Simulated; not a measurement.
BH3OF2: several calculations on one system

## 1. Relaxation

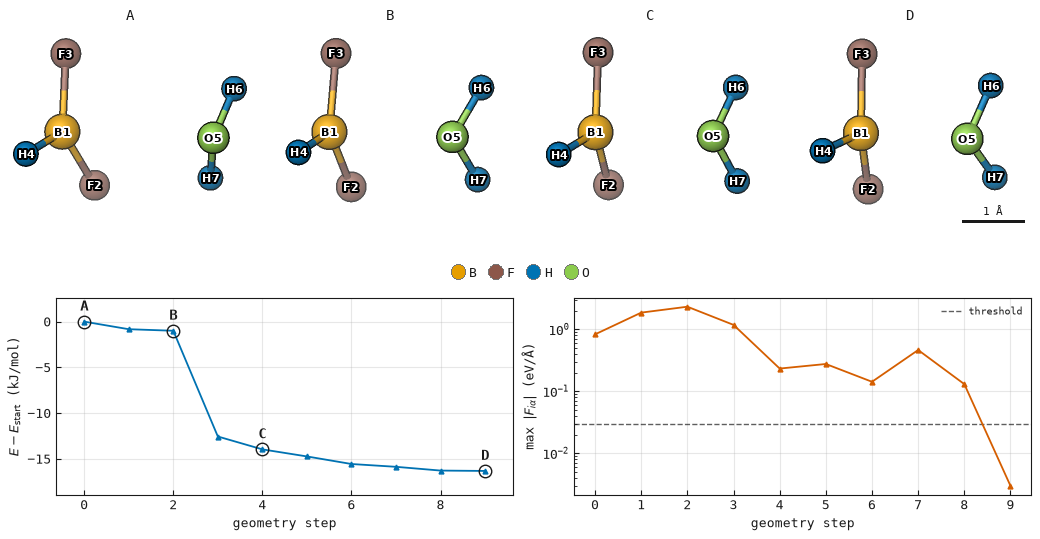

Frames of a relaxation of BH3OF2, marked on the history of the run. Style: ball-and-stick. Shown face on.

The run was meant to prepare an end point of a later path (reaction) calculation, from a guessed geometry; whether the relaxed structure still is that end point isn't judged here.

Computed with RKS BHLYP-D4/6-31G*.

Input
```yaml
crystal:
  periodic: [false, false, false]
  atoms:
    - { symbol: B, position_ang: [-0.035364, -0.316242, -0.020763] }
    - { symbol: F, position_ang: [-0.206119, -0.616373, 1.254965] }
    - { symbol: F, position_ang: [1.198214, -0.242646, -0.459017] }
    - { symbol: H, position_ang: [-0.956269, -0.232656, -0.751222] }
    - { symbol: O, position_ang: [-0.020466, 2.060161, 1.04349] }
    - { symbol: H, position_ang: [0.927872, 2.202519, 1.074013] }
    - { symbol: H, position_ang: [-0.194869, 1.441838, 1.781934] }
basis:
  gaussian: { orbitals: "6-31G*" }
hamiltonian:
  xc: { name: BHLYP }
  dispersion: d4
relax:
  f_tol: 0.03
  max_steps: 50
```

Run as
```bash
dft run input.yaml --threads 1 --pin off --max-ram 2048MiB --backend cpu --events-out ev --progress --plain --runs-dir out
```

### Describe the path.

The largest move after the best rigid fit is that of O5, 0.45 Å. By element the largest moves are O 0.45 Å, H 0.39 Å, B 0.31 Å, F 0.26 Å. Near-neighbour distances that change, for instance: B1–O5 2.604 → 1.846 Å, B1–F3 1.311 → 1.346 Å, B1–F2 1.322 → 1.346 Å, O5–H7 0.979 → 0.962 Å. Among the angles between lasting bonds that change: F3–B1–H4 121.6° → 118.7°, H6–O5–H7 104.2° → 106.7°, F2–B1–H4 120.9° → 118.7°. The energy falls by 16.3 kJ/mol in 9 geometry steps. The largest force component goes from 0.83 to 0.003 eV/Å. From step 0 to 2: O5 moves most (0.36 Å), energy −1.00 kJ/mol. From step 2 to 4: H6 moves most (0.15 Å), energy −13.0 kJ/mol. From step 4 to 9: H6 moves most (0.19 Å), energy −2.36 kJ/mol.

```csv
step,"E − E(0), kJ/mol","largest force component, eV/Å"
0,0.00,0.8304
1,-0.83,1.8632
2,-1.00,2.3208
3,-12.55,1.1808
4,-13.96,0.2328
5,-14.73,0.2758
6,-15.56,0.1424
7,-15.86,0.4639
8,-16.27,0.1304
9,-16.31,0.0030
```

## 2. Relaxation

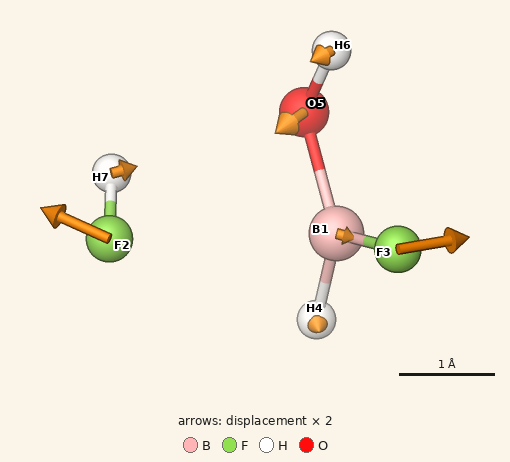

This is a relaxation of BH3OF2. The starting structure is drawn; orange arrows show the displacements, 2 times their true length. The two geometries are superimposed by the best rigid fit.

Style: ball-and-stick. Shown face on.

The run was meant to prepare an end point of a later path (reaction) calculation, from a guessed geometry; whether the relaxed structure still is that end point isn't judged here.

These are results of RKS BHLYP-D4/6-31G*, not measurements. (no spin polarisation; force threshold 0.03 eV/Å; at most 50 steps)

**Atoms of which element are displaced furthest, and by how much?**

Fluorine: up to 0.43 Å, against 0.25 Å for oxygen.

**Describe the change and its energy.**

After 10 accepted moves (11 points after the start) the energy has fallen by 5.11 kJ/mol. Largest force component: 0.92 eV/Å at the start, 0.015 eV/Å at the end. The line search rejected the trial step at point 4 of the run, counted from 0. The forces were under the threshold at step 7 (counted from 0), but the run went on from there. The largest move after the best rigid fit is that of F3, 0.43 Å. Largest moves by element: F 0.43 Å, O 0.25 Å, H 0.15 Å, B 0.11 Å. Near-neighbour distances that change, for instance: B1–O5 1.379 → 1.355 Å, F2–H7 0.925 → 0.930 Å. The run took 9.7 s on 1 thread of AMD EPYC 9R45 96-Core Processor (Zen 5), on a shared host, peak memory 0.15 GiB.

Limits of the set-up: the start holds two separate molecules, 2.2 Å apart at their closest, whose relative position is a soft coordinate.

## 3. Path

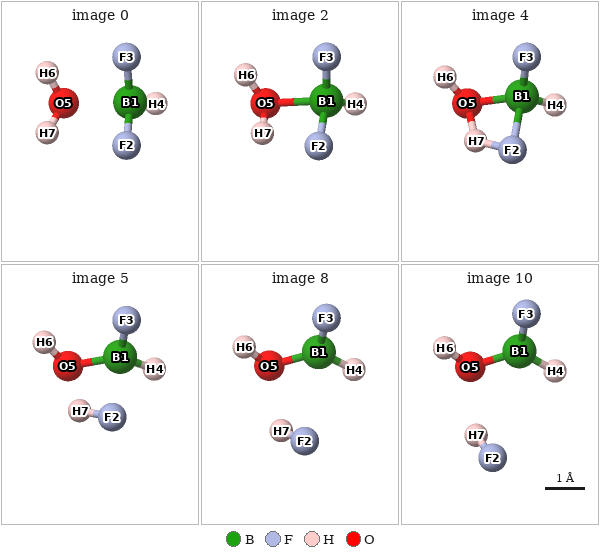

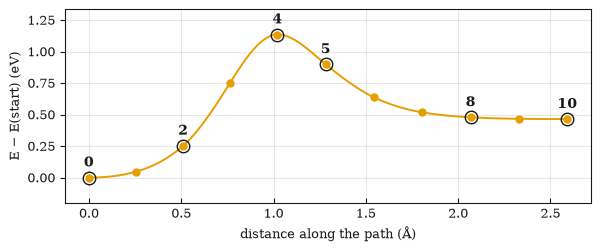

NEB run on BH3OF2. Images are numbered from 0 (start) to 10 (end). Style: ball-and-stick. Shown at a tilt.

Method: RKS BHLYP-D4/6-31G*. Set-up: 9 movable images; climbing image; force threshold 0.03 eV/Å; iteration limit 60; starting path through a guess of the saddle point.

Read off the barrier and say what moves.

Answer. Forward barrier 1.13 eV, backward barrier 0.67 eV, with image 4 at the top; the reaction energy is +0.46 eV. Breaking: B1–F2 (1.35 → 1.64 at the top → 2.94 Å), O5–H7 (0.96 → 1.27 at the top → 1.84 Å). Forming: B1–O5 (1.85 → 1.49 at the top → 1.35 Å), F2–H7 (2.32 → 1.11 at the top → 0.93 Å). The band converged in 12 iterations, with a climbing image at the top. At the top, the vibrational analysis gives one imaginary mode (1117i cm⁻¹), as a transition state must have.

Cost: 80 s on 1 thread of AMD EPYC 9R45 96-Core Processor (Zen 5) (shared host), peak memory 0.13 GiB.
